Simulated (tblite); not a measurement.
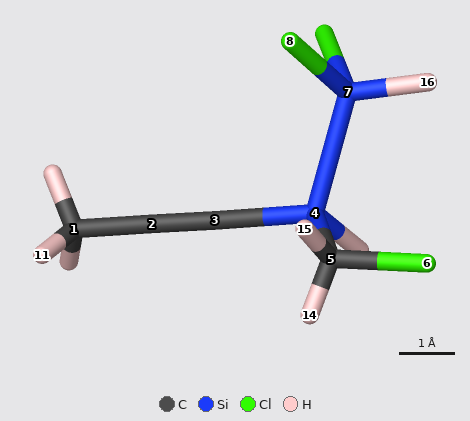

Figure 1. The input geometry (stick view, seen at a tilt; atoms are numbered from 1 in the order of the input). Bond lengths as drawn: Cl–Si 2.04 to 2.05 Å, C–C 1.19 to 1.47 Å, C–Cl 1.78 Å, C–H 1.09 to 1.10 Å, C–Si 1.84 to 1.89 Å, H–Si 1.49 to 1.51 Å and Si–Si 2.29 Å.

Geometry relaxation of C₄H₇Cl₃Si₂ (part 1 of 2)

- system: C₄H₇Cl₃Si₂
- method: GFN2-xTB geometry optimisation, gas phase (tblite 0.8.0)

It belongs to a series of runs on one base structure; here: C replaced by Si.

The input
```
{"job": {"kind": "relax", "xc": "GFN2-xTB", "basis": "xTB"}, "charge": 0, "multiplicity": 1}
C      3.508100     0.405800    -0.226900
C      2.088300     0.066100    -0.022000
C      0.948700    -0.223000     0.171500
Si    -0.869600    -0.647400     0.443900
C     -1.595700    -1.466600    -1.031500
Cl    -3.227400    -2.080900    -0.671700
Si    -2.063900     1.262100     0.873600
Cl    -2.043300     2.525100    -0.733700
Cl    -1.256400     2.348600     2.413200
H      3.661700     1.475700    -0.053300
H      3.803400     0.172100    -1.251400
H      4.142000    -0.151400     0.460600
H     -0.939000    -1.577800     1.632500
H     -0.989600    -2.321800    -1.361400
H     -1.684500    -0.772100    -1.885900
H     -3.490300     0.994400     1.231100
```

The first line tells a small driver script what to run in tblite; the rest is the geometry in Å.

Run on 1 CPU thread, shared host.

Run as:
```bash
OMP_NUM_THREADS=1 python <driver script> task.json out
```

What the program printed
```
step      E/eV     max force
  0    -796.01496    2.656
  1    -796.00307    5.371
  2    -796.16300    0.558
  3    -796.17430    0.288
  4    -796.18428    0.195
  5    -796.18852    0.163
  6    -796.19333    0.148
  7    -796.19638    0.165
  8    -796.19919    0.158
  9    -796.20183    0.159
 10    -796.20438    0.141
 11    -796.20624    0.100
 12    -796.20724    0.078
 13    -796.20770    0.056
 14    -796.20798    0.044
 15    -796.20825    0.048
 16    -796.20853    0.047
 17    -796.20880    0.047
 18    -796.20905    0.040
 19    -796.20933    0.043
 20    -796.20964    0.056
 21    -796.20989    0.055
 22    -796.21003    0.035
 23    -796.21010    0.021
 24    -796.21019    0.031
 25    -796.21031    0.040
 26    -796.21048    0.054
 27    -796.21067    0.049
 28    -796.21085    0.034
 29    -796.21104    0.054
 30    -796.21127    0.065
 31    -796.21158    0.062
 32    -796.21197    0.052
 33    -796.21239    0.051
 34    -796.21272    0.047
 35    -796.21293    0.034
 36    -796.21306    0.026
 37    -796.21319    0.026
 38    -796.21336    0.037
 39    -796.21353    0.040
 40    -796.21367    0.027
 41    -796.21376    0.026
 42    -796.21385    0.033
 43    -796.21399    0.045
 44    -796.21414    0.039
 45    -796.21424    0.022
 46    -796.21431    0.018
 47    -796.21436    0.021
 48    -796.21442    0.027
 49    -796.21449    0.023
 50    -796.21455    0.021
 51    -796.21460    0.019
 52    -796.21466    0.027
 53    -796.21473    0.031
 54    -796.21480    0.020
 55    -796.21483    0.015
 56    -796.21486    0.012
 57    -796.21488    0.013
 58    -796.21491    0.019
 59    -796.21495    0.021
 60    -796.21499    0.017
 61    -796.21503    0.015
 62    -796.21508    0.014
 63    -796.21511    0.018
 64    -796.21514    0.017
 65    -796.21516    0.013
 66    -796.21517    0.010
 67    -796.21518    0.012
 68    -796.21520    0.014
 69    -796.21522    0.015
 70    -796.21525    0.013
 71    -796.21528    0.012
 72    -796.21530    0.016
 73    -796.21533    0.018
 74    -796.21536    0.015
 75    -796.21538    0.011
 76    -796.21539    0.007
```

Trajectory as extended XYZ (Å, eV, eV/Å), 30 of the 77 frames kept, from step=0 to step=76
```
16
Properties=species:S:1:pos:R:3:forces:R:3 step=0 energy=-796.01496
C     3.5081    0.4058   -0.2269   -0.7500   0.0500   0.0350
C     2.0883    0.0661   -0.0220    2.5730   0.5700  -0.3280
C     0.9487   -0.2230    0.1715   -2.3400  -0.7240   0.1940
Si   -0.8696   -0.6474    0.4439    1.5100   0.5360   1.9660
C    -1.5957   -1.4666   -1.0315   -0.0670  -0.6660  -1.7930
Cl   -3.2274   -2.0809   -0.6717   -0.0660   0.0140   0.0340
Si   -2.0639    1.2621    0.8736   -0.5420   0.4810   0.2430
Cl   -2.0433    2.5251   -0.7337   -0.0840  -0.1430   0.1630
Cl   -1.2564    2.3486    2.4132   -0.1670  -0.2320  -0.2230
H     3.6617    1.4757   -0.0533   -0.0920  -0.1700  -0.0200
H     3.8034    0.1721   -1.2514   -0.0860  -0.0110   0.0800
H     4.1420   -0.1514    0.4606   -0.1170  -0.0500   0.0170
H    -0.9390   -1.5778    1.6325    0.0660   0.2670  -0.5310
H    -0.9896   -2.3218   -1.3614   -0.2710   0.1840   0.0010
H    -1.6845   -0.7721   -1.8859   -0.0310  -0.3610   0.2800
H    -3.4903    0.9944    1.2311    0.4640   0.2560  -0.1180
16
Properties=species:S:1:pos:R:3:forces:R:3 step=3 energy=-796.17430
C     3.4957    0.4067   -0.2267   -0.0690  -0.0040   0.0020
C     2.1003    0.0666   -0.0205    0.2370   0.0200   0.0240
C     0.9436   -0.2297    0.1662   -0.0840  -0.1380  -0.0660
Si   -0.8372   -0.6357    0.4900    0.1570   0.1330   0.1180
C    -1.5935   -1.4770   -1.0594    0.2170   0.0830   0.1710
Cl   -3.2283   -2.0800   -0.6716    0.0520   0.0450  -0.0120
Si   -2.0791    1.2763    0.8802   -0.0550   0.1140   0.0330
Cl   -2.0470    2.5203   -0.7283   -0.0880  -0.0580   0.0560
Cl   -1.2621    2.3418    2.4073   -0.0840  -0.0540  -0.0080
H     3.6583    1.4718   -0.0538   -0.0910  -0.0360   0.0000
H     3.8000    0.1719   -1.2484   -0.0900  -0.0090   0.0390
H     4.1360   -0.1520    0.4598   -0.1450  -0.0080  -0.0190
H    -0.9363   -1.5725    1.6187    0.0700  -0.0550  -0.0590
H    -0.9940   -2.3247   -1.3668   -0.0440  -0.1350  -0.1590
H    -1.6869   -0.7790   -1.8860   -0.0460  -0.0760  -0.0970
H    -3.4771    1.0040    1.2277    0.0620   0.1790  -0.0220
16
Properties=species:S:1:pos:R:3:forces:R:3 step=5 energy=-796.18852
C     3.4917    0.4065   -0.2268    0.0420   0.0320  -0.0100
C     2.1050    0.0650   -0.0169    0.0530  -0.0030   0.0080
C     0.9488   -0.2369    0.1595   -0.0640  -0.1000  -0.0250
Si   -0.8259   -0.6262    0.5013   -0.0370   0.0620  -0.0450
C    -1.5796   -1.4727   -1.0507    0.0900  -0.0400  -0.1280
Cl   -3.2238   -2.0764   -0.6722    0.1310   0.0810   0.0260
Si   -2.0832    1.2844    0.8828    0.1000  -0.0470  -0.0230
Cl   -2.0534    2.5164   -0.7247   -0.0790   0.0200  -0.0390
Cl   -1.2681    2.3380    2.4071   -0.0250   0.0360   0.1010
H     3.6519    1.4700   -0.0537   -0.0620   0.0290   0.0080
H     3.7937    0.1711   -1.2461   -0.0510  -0.0210  -0.0440
H     4.1262   -0.1528    0.4589   -0.0290  -0.0490   0.0470
H    -0.9312   -1.5760    1.6138    0.0710  -0.0700   0.0120
H    -0.9972   -2.3338   -1.3777   -0.0770   0.0670  -0.0060
H    -1.6898   -0.7847   -1.8921    0.0400  -0.1220   0.0980
H    -3.4728    1.0171    1.2261   -0.1020   0.1260   0.0190
16
Properties=species:S:1:pos:R:3:forces:R:3 step=8 energy=-796.19919
C     3.4916    0.4077   -0.2272   -0.0270  -0.0280   0.0140
C     2.1079    0.0615   -0.0127   -0.0820  -0.0220  -0.0220
C     0.9529   -0.2534    0.1499    0.0310  -0.0120   0.0010
Si   -0.8217   -0.6184    0.5038   -0.0140  -0.1510  -0.0440
C    -1.5612   -1.4730   -1.0512   -0.0670  -0.0320  -0.0030
Cl   -3.2048   -2.0632   -0.6675   -0.0140   0.0230   0.0890
Si   -2.0790    1.2872    0.8839   -0.0610   0.0230   0.0370
Cl   -2.0691    2.5161   -0.7270   -0.0420   0.0200  -0.0300
Cl   -1.2764    2.3395    2.4200   -0.0160   0.0180   0.0530
H     3.6397    1.4727   -0.0526    0.0030  -0.0030  -0.0010
H     3.7827    0.1683   -1.2495    0.0030   0.0080   0.0040
H     4.1155   -0.1587    0.4633    0.0400   0.0150  -0.0040
H    -0.9172   -1.5858    1.6090    0.0510   0.0130  -0.0380
H    -1.0033   -2.3387   -1.3887    0.1130  -0.0540   0.0180
H    -1.6857   -0.7985   -1.8915    0.0820   0.0930  -0.0710
H    -3.4794    1.0454    1.2266    0.0040   0.0890  -0.0010
16
Properties=species:S:1:pos:R:3:forces:R:3 step=10 energy=-796.20438
C     3.4902    0.4066   -0.2264   -0.0560  -0.0230   0.0080
C     2.1057    0.0586   -0.0132    0.0090  -0.0120  -0.0290
C     0.9530   -0.2646    0.1458   -0.0270   0.0000   0.0110
Si   -0.8227   -0.6264    0.4989    0.0240  -0.0050   0.0070
C    -1.5567   -1.4770   -1.0555    0.0120   0.0050  -0.0220
Cl   -3.1948   -2.0535   -0.6568   -0.1180  -0.0280   0.0710
Si   -2.0794    1.2888    0.8868   -0.0450   0.0490   0.0260
Cl   -2.0816    2.5183   -0.7317   -0.0140  -0.0260   0.0400
Cl   -1.2820    2.3428    2.4329   -0.0330  -0.0330  -0.0350
H     3.6331    1.4742   -0.0520    0.0160  -0.0680  -0.0090
H     3.7770    0.1673   -1.2517    0.0170   0.0220   0.0640
H     4.1139   -0.1610    0.4660    0.0160   0.0590  -0.0550
H    -0.9048   -1.5911    1.6043    0.0230  -0.0160  -0.0100
H    -0.9980   -2.3432   -1.3916    0.0870  -0.0560   0.0120
H    -1.6754   -0.7996   -1.8946    0.0590   0.0720  -0.0790
H    -3.4851    1.0686    1.2273    0.0300   0.0600   0.0000
16
Properties=species:S:1:pos:R:3:forces:R:3 step=13 energy=-796.20770
C     3.4857    0.4044   -0.2256    0.0030  -0.0010  -0.0090
C     2.1031    0.0549   -0.0155   -0.0010  -0.0190  -0.0050
C     0.9517   -0.2712    0.1440   -0.0220   0.0160   0.0080
Si   -0.8230   -0.6300    0.4967   -0.0330   0.0440   0.0080
C    -1.5529   -1.4796   -1.0616    0.0080   0.0090  -0.0020
Cl   -3.1961   -2.0488   -0.6452    0.0110   0.0080  -0.0180
Si   -2.0818    1.2923    0.8900    0.0090  -0.0230  -0.0100
Cl   -2.0905    2.5176   -0.7310    0.0050  -0.0120   0.0270
Cl   -1.2883    2.3423    2.4383   -0.0090  -0.0170  -0.0210
H     3.6300    1.4703   -0.0521    0.0000  -0.0030   0.0050
H     3.7753    0.1682   -1.2488    0.0240   0.0000  -0.0060
H     4.1148   -0.1581    0.4636    0.0180   0.0100  -0.0090
H    -0.8950   -1.5963    1.6008    0.0050  -0.0170  -0.0030
H    -0.9894   -2.3488   -1.3917   -0.0180   0.0200   0.0230
H    -1.6637   -0.7967   -1.9015    0.0180  -0.0390  -0.0030
H    -3.4875    1.0886    1.2282   -0.0170   0.0240   0.0150
16
Properties=species:S:1:pos:R:3:forces:R:3 step=16 energy=-796.20853
C     3.4848    0.4034   -0.2266    0.0100  -0.0060  -0.0040
C     2.1021    0.0512   -0.0168   -0.0040  -0.0080  -0.0010
C     0.9491   -0.2696    0.1448    0.0110   0.0260   0.0030
Si   -0.8266   -0.6263    0.4978    0.0160  -0.0430   0.0050
C    -1.5514   -1.4785   -1.0617   -0.0130   0.0040   0.0240
Cl   -3.1957   -2.0469   -0.6453    0.0180   0.0160  -0.0260
Si   -2.0830    1.2905    0.8899   -0.0450  -0.0020   0.0130
Cl   -2.0915    2.5159   -0.7272    0.0080   0.0130  -0.0150
Cl   -1.2906    2.3395    2.4363    0.0140   0.0020   0.0130
H     3.6292    1.4687   -0.0516   -0.0180   0.0110   0.0000
H     3.7785    0.1686   -1.2487    0.0070  -0.0020  -0.0180
H     4.1175   -0.1558    0.4615    0.0070  -0.0120   0.0080
H    -0.8923   -1.5992    1.5990   -0.0020   0.0120  -0.0210
H    -0.9890   -2.3484   -1.3883    0.0050  -0.0080   0.0260
H    -1.6587   -0.8005   -1.9049    0.0020  -0.0100  -0.0160
H    -3.4898    1.0963    1.2305   -0.0150   0.0080   0.0110
16
Properties=species:S:1:pos:R:3:forces:R:3 step=18 energy=-796.20905
C     3.4849    0.4022   -0.2277    0.0050  -0.0040  -0.0010
C     2.1017    0.0479   -0.0181    0.0260   0.0080  -0.0040
C     0.9473   -0.2668    0.1456    0.0170   0.0190   0.0000
Si   -0.8284   -0.6265    0.4984    0.0360  -0.0070  -0.0060
C    -1.5509   -1.4776   -1.0609    0.0140  -0.0030  -0.0080
Cl   -3.1937   -2.0438   -0.6471   -0.0290   0.0030  -0.0160
Si   -2.0869    1.2889    0.8908   -0.0270   0.0170   0.0130
Cl   -2.0921    2.5157   -0.7257    0.0080   0.0090  -0.0160
Cl   -1.2915    2.3377    2.4364    0.0160  -0.0010   0.0140
H     3.6268    1.4684   -0.0512   -0.0220  -0.0100  -0.0090
H     3.7812    0.1687   -1.2501   -0.0090   0.0040   0.0040
H     4.1200   -0.1551    0.4607   -0.0130  -0.0080  -0.0020
H    -0.8900   -1.6011    1.5961   -0.0080  -0.0060   0.0030
H    -0.9884   -2.3485   -1.3835    0.0180  -0.0260   0.0240
H    -1.6541   -0.8046   -1.9083   -0.0020   0.0080  -0.0100
H    -3.4935    1.1036    1.2333   -0.0300  -0.0040   0.0120
16
Properties=species:S:1:pos:R:3:forces:R:3 step=21 energy=-796.20989
C     3.4863    0.3999   -0.2298    0.0050   0.0050   0.0000
C     2.1042    0.0437   -0.0206    0.0090   0.0120  -0.0010
C     0.9473   -0.2589    0.1470    0.0010  -0.0070  -0.0020
Si   -0.8270   -0.6261    0.4990   -0.0150   0.0520  -0.0080
C    -1.5483   -1.4770   -1.0609    0.0130  -0.0190  -0.0230
Cl   -3.1947   -2.0382   -0.6534   -0.0230   0.0070  -0.0100
Si   -2.0965    1.2882    0.8938    0.0210   0.0080  -0.0020
Cl   -2.0915    2.5163   -0.7250   -0.0010  -0.0110   0.0100
Cl   -1.2904    2.3343    2.4380    0.0040  -0.0070   0.0040
H     3.6202    1.4667   -0.0518    0.0040  -0.0020  -0.0080
H     3.7846    0.1694   -1.2522   -0.0100   0.0000   0.0030
H     4.1224   -0.1554    0.4591   -0.0090  -0.0060  -0.0020
H    -0.8878   -1.6049    1.5922   -0.0050  -0.0070   0.0150
H    -0.9853   -2.3522   -1.3718    0.0080  -0.0160   0.0070
H    -1.6470   -0.8107   -1.9149    0.0140  -0.0010   0.0140
H    -3.5040    1.1139    1.2398   -0.0150  -0.0080   0.0030
16
Properties=species:S:1:pos:R:3:forces:R:3 step=24 energy=-796.21019
C     3.4870    0.3998   -0.2303   -0.0070   0.0010   0.0000
C     2.1051    0.0439   -0.0212   -0.0190   0.0060   0.0030
C     0.9478   -0.2572    0.1471   -0.0060  -0.0060  -0.0010
Si   -0.8278   -0.6224    0.4986   -0.0060  -0.0190   0.0000
C    -1.5468   -1.4784   -1.0616   -0.0040  -0.0030   0.0190
Cl   -3.1970   -2.0359   -0.6570    0.0080   0.0120  -0.0150
Si   -2.0982    1.2891    0.8949   -0.0110   0.0030   0.0100
Cl   -2.0911    2.5156   -0.7240   -0.0040  -0.0010   0.0020
Cl   -1.2893    2.3327    2.4390    0.0020  -0.0030   0.0080
H     3.6192    1.4665   -0.0529    0.0150   0.0070  -0.0030
H     3.7845    0.1695   -1.2527   -0.0030  -0.0030  -0.0050
H     4.1221   -0.1562    0.4586    0.0000  -0.0020   0.0000
H    -0.8882   -1.6053    1.5919   -0.0020   0.0270  -0.0150
H    -0.9836   -2.3553   -1.3679   -0.0010  -0.0070   0.0020
H    -1.6439   -0.8123   -1.9155    0.0190  -0.0080   0.0000
H    -3.5074    1.1150    1.2417    0.0170  -0.0040  -0.0040
16
Properties=species:S:1:pos:R:3:forces:R:3 step=26 energy=-796.21048
C     3.4870    0.3998   -0.2311   -0.0200  -0.0030  -0.0020
C     2.1041    0.0451   -0.0217   -0.0150   0.0060   0.0030
C     0.9469   -0.2566    0.1471   -0.0050   0.0030  -0.0030
Si   -0.8304   -0.6189    0.4978    0.0260  -0.0470   0.0000
C    -1.5451   -1.4811   -1.0611    0.0030   0.0140   0.0210
Cl   -3.1988   -2.0313   -0.6628    0.0070   0.0050  -0.0120
Si   -2.1006    1.2903    0.8971   -0.0120  -0.0040   0.0110
Cl   -2.0915    2.5143   -0.7221   -0.0050   0.0140  -0.0090
Cl   -1.2880    2.3303    2.4414    0.0000   0.0010   0.0090
H     3.6201    1.4671   -0.0546    0.0150  -0.0090   0.0000
H     3.7837    0.1692   -1.2539   -0.0050  -0.0030   0.0050
H     4.1216   -0.1575    0.4579   -0.0080   0.0100  -0.0100
H    -0.8884   -1.6030    1.5900   -0.0050   0.0260  -0.0060
H    -0.9817   -2.3598   -1.3631   -0.0130   0.0020   0.0070
H    -1.6368   -0.8155   -1.9158    0.0210  -0.0120  -0.0140
H    -3.5097    1.1166    1.2435    0.0160  -0.0030  -0.0010
16
Properties=species:S:1:pos:R:3:forces:R:3 step=29 energy=-796.21104
C     3.4848    0.3995   -0.2332   -0.0030   0.0040  -0.0050
C     2.1012    0.0478   -0.0227    0.0110   0.0110  -0.0010
C     0.9442   -0.2540    0.1468    0.0010   0.0090  -0.0070
Si   -0.8325   -0.6164    0.4962    0.0110   0.0100   0.0060
C    -1.5407   -1.4848   -1.0591    0.0050   0.0090  -0.0260
Cl   -3.2016   -2.0205   -0.6766   -0.0060  -0.0020  -0.0020
Si   -2.1062    1.2915    0.9026    0.0330  -0.0140  -0.0170
Cl   -2.0934    2.5137   -0.7191   -0.0080   0.0150   0.0040
Cl   -1.2856    2.3251    2.4476   -0.0090   0.0000   0.0000
H     3.6228    1.4664   -0.0579    0.0020  -0.0110   0.0040
H     3.7816    0.1681   -1.2559   -0.0140  -0.0070   0.0030
H     4.1197   -0.1585    0.4549   -0.0150   0.0060  -0.0050
H    -0.8891   -1.5967    1.5866   -0.0070  -0.0210   0.0490
H    -0.9796   -2.3686   -1.3505   -0.0160   0.0020   0.0120
H    -1.6184   -0.8247   -1.9192    0.0180  -0.0060  -0.0230
H    -3.5146    1.1211    1.2481   -0.0020  -0.0040   0.0070
16
Properties=species:S:1:pos:R:3:forces:R:3 step=31 energy=-796.21158
C     3.4818    0.3996   -0.2356    0.0280   0.0090  -0.0040
C     2.0987    0.0520   -0.0234    0.0100   0.0080  -0.0050
C     0.9421   -0.2507    0.1456    0.0030   0.0070  -0.0050
Si   -0.8324   -0.6150    0.4958   -0.0320   0.0230   0.0220
C    -1.5366   -1.4865   -1.0586   -0.0070  -0.0060  -0.0340
Cl   -3.2045   -2.0114   -0.6897   -0.0010   0.0090   0.0010
Si   -2.1081    1.2911    0.9060    0.0230  -0.0010  -0.0270
Cl   -2.0958    2.5152   -0.7162   -0.0080   0.0050   0.0240
Cl   -1.2843    2.3206    2.4532   -0.0150  -0.0040  -0.0110
H     3.6265    1.4648   -0.0605   -0.0100   0.0230   0.0020
H     3.7779    0.1662   -1.2572   -0.0140  -0.0100  -0.0230
H     4.1160   -0.1586    0.4516    0.0000  -0.0210   0.0180
H    -0.8913   -1.5917    1.5886   -0.0030  -0.0310   0.0540
H    -0.9800   -2.3762   -1.3385    0.0020  -0.0130   0.0080
H    -1.6000   -0.8336   -1.9250    0.0080   0.0070  -0.0220
H    -3.5175    1.1232    1.2525    0.0160  -0.0040   0.0030
16
Properties=species:S:1:pos:R:3:forces:R:3 step=34 energy=-796.21272
C     3.4784    0.4012   -0.2414    0.0140  -0.0030   0.0050
C     2.0935    0.0633   -0.0252   -0.0100  -0.0060  -0.0040
C     0.9374   -0.2424    0.1424   -0.0040   0.0050   0.0140
Si   -0.8361   -0.6111    0.4978   -0.0170  -0.0420   0.0110
C    -1.5278   -1.4913   -1.0607    0.0050  -0.0090   0.0110
Cl   -3.2110   -1.9885   -0.7209    0.0080   0.0320  -0.0070
Si   -2.1099    1.2910    0.9106   -0.0240   0.0200  -0.0040
Cl   -2.1026    2.5199   -0.7062   -0.0040   0.0160   0.0170
Cl   -1.2833    2.3097    2.4642   -0.0150  -0.0010  -0.0200
H     3.6343    1.4648   -0.0666   -0.0150   0.0220  -0.0130
H     3.7669    0.1605   -1.2637    0.0030   0.0060  -0.0140
H     4.1071   -0.1622    0.4466    0.0140  -0.0240   0.0120
H    -0.8971   -1.5825    1.6003    0.0050   0.0010  -0.0050
H    -0.9810   -2.3959   -1.3102    0.0160  -0.0110  -0.0040
H    -1.5568   -0.8533   -1.9407   -0.0120  -0.0010   0.0060
H    -3.5196    1.1258    1.2623    0.0360  -0.0060  -0.0050
16
Properties=species:S:1:pos:R:3:forces:R:3 step=37 energy=-796.21319
C     3.4786    0.4012   -0.2426   -0.0210  -0.0050   0.0000
C     2.0919    0.0652   -0.0263    0.0010  -0.0090   0.0020
C     0.9354   -0.2394    0.1433   -0.0030   0.0000   0.0160
Si   -0.8385   -0.6131    0.4993    0.0170   0.0100  -0.0050
C    -1.5243   -1.4937   -1.0611    0.0120  -0.0070   0.0020
Cl   -3.2120   -1.9784   -0.7297   -0.0070   0.0170  -0.0030
Si   -2.1117    1.2921    0.9107    0.0190  -0.0150  -0.0100
Cl   -2.1052    2.5236   -0.7017   -0.0030   0.0260  -0.0030
Cl   -1.2849    2.3069    2.4652   -0.0030   0.0100  -0.0040
H     3.6339    1.4663   -0.0697   -0.0070  -0.0210  -0.0080
H     3.7645    0.1599   -1.2664    0.0050   0.0100   0.0180
H     4.1060   -0.1653    0.4460   -0.0050   0.0130  -0.0190
H    -0.8976   -1.5816    1.6036    0.0030  -0.0080  -0.0020
H    -0.9796   -2.4022   -1.3027    0.0030  -0.0010  -0.0070
H    -1.5461   -0.8593   -1.9444    0.0020  -0.0070   0.0180
H    -3.5180    1.1267    1.2651   -0.0120  -0.0130   0.0030
```

Timing: the GFN2-xTB geometry optimisation behind this (16 atoms in its input) took 0.97 s of wall time on one thread of Arm Neoverse V1, with a peak memory of 0.18 GiB. The machine was shared with other jobs.
